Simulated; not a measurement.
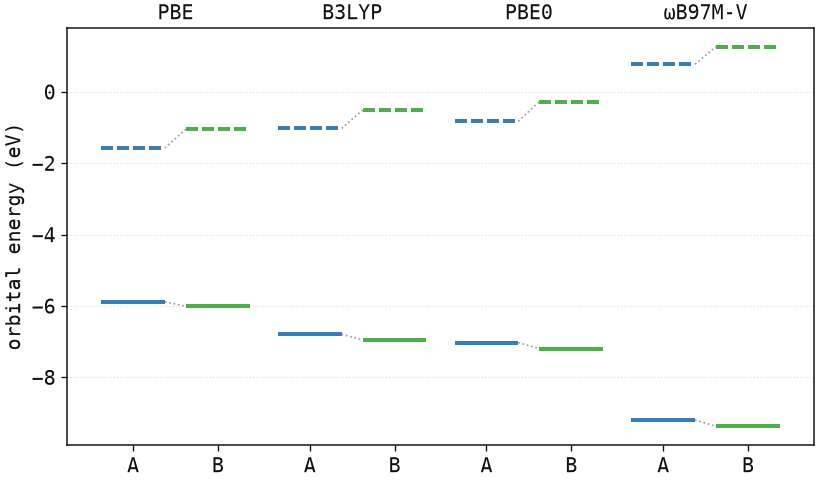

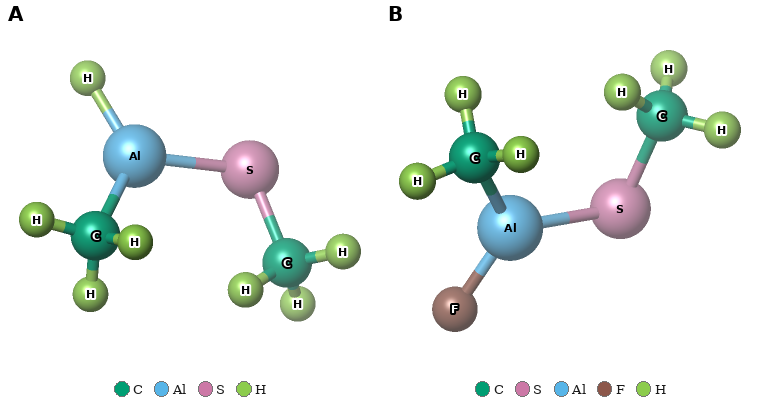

One change: A, C₂H₇AlS (SMILES [CH3][AlH][S]C), becomes B, C₂H₆AlFS (SMILES C[S][Al]([CH3])[F]). H on Al is replaced by F. HOMO (solid) and LUMO (dashed) computed in def2-TZVPP at PBE0-D4/def2-TZVP geometries, both minima by their frequencies, gas phase. Empty levels above zero depend strongly on the basis.

What does the change do to HOMO and LUMO?

PBE: the HOMO falls by 0.13 eV, the LUMO rises by 0.54 eV, and the separation goes from 4.31 to 4.97 eV. B3LYP: the HOMO falls by 0.17 eV, the LUMO rises by 0.52 eV, and the separation goes from 5.77 to 6.45 eV. PBE0: the HOMO falls by 0.17 eV, the LUMO rises by 0.56 eV, and the separation goes from 6.20 to 6.93 eV. ωB97M-V: the HOMO falls by 0.18 eV, the LUMO rises by 0.50 eV, and the separation goes from 9.97 to 10.65 eV.

Do the functionals agree on the effect?

They agree on the direction for both levels; the HOMO shift lies between −0.18 and −0.13 eV and the LUMO shift between 0.50 and 0.56 eV, while the separations themselves differ by up to 5.7 eV between functionals.

Caveats: one conformer of each flexible molecule.
